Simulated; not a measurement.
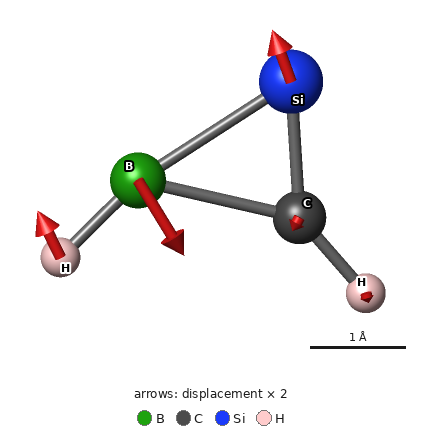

This is a relaxation of CH$_{2}$BSi (multiplicity 2). The starting structure is drawn; red arrows show the displacements, magnified 2 times. The two geometries are superimposed by the best rigid fit.

Style: ball-and-stick. Shown at a tilt.

These are results of UKS PBE-D4/def2-SVP, not measurements.

Input
```yaml
crystal:
  periodic: [false, false, false]
  atoms:
    - {symbol: B, position_ang: [0.683679, 0.618953, 0.384167]}
    - {symbol: C, position_ang: [-0.549856, -0.542005, -0.127773]}
    - {symbol: Si, position_ang: [-0.367483, -0.698946, 1.301376]}
    - {symbol: H, position_ang: [-1.110144, -0.919795, -0.972157]}
    - {symbol: H, position_ang: [1.192284, 1.329968, -0.363014]}
basis:
  gaussian: {orbitals: def2-SVP}
magnetization: {spin_polarized: true, initial_magnetization: 1}
hamiltonian: {xc: pbe, dispersion: d4}
relax: {f_tol: 0.03, max_steps: 250}
```

Run as
```bash
dft run in.yaml --threads 2 --pin off --events-out ev --progress --plain --max-ram 4352MiB
```

### Which element moves most?

Boron: up to 0.48 Å, against 0.30 Å for silicon.

### What happened in the run?

Over 10 geometry steps the energy falls by 72.5 kcal/mol. The largest force component goes from 18 to 0.01 eV/Å. The largest move after the best rigid fit is that of B1, 0.48 Å. Largest moves by element: B 0.48 Å, Si 0.30 Å, H 0.28 Å, C 0.08 Å. Near-neighbour distances that change, for instance: C2–Si3 1.449 → 1.804 Å, B1–C2 1.770 → 1.436 Å, B1–Si3 1.919 → 2.131 Å, B1–H5 1.150 → 1.201 Å. Among the angles between lasting bonds that change: C2–B1–H5 121.7° → 169.4°, Si3–B1–H5 167.8° → 133.8°, B1–Si3–C2 61.5° → 41.8°. Cost: 7 s on 2 threads of Intel Xeon 6975P-C (shared host).
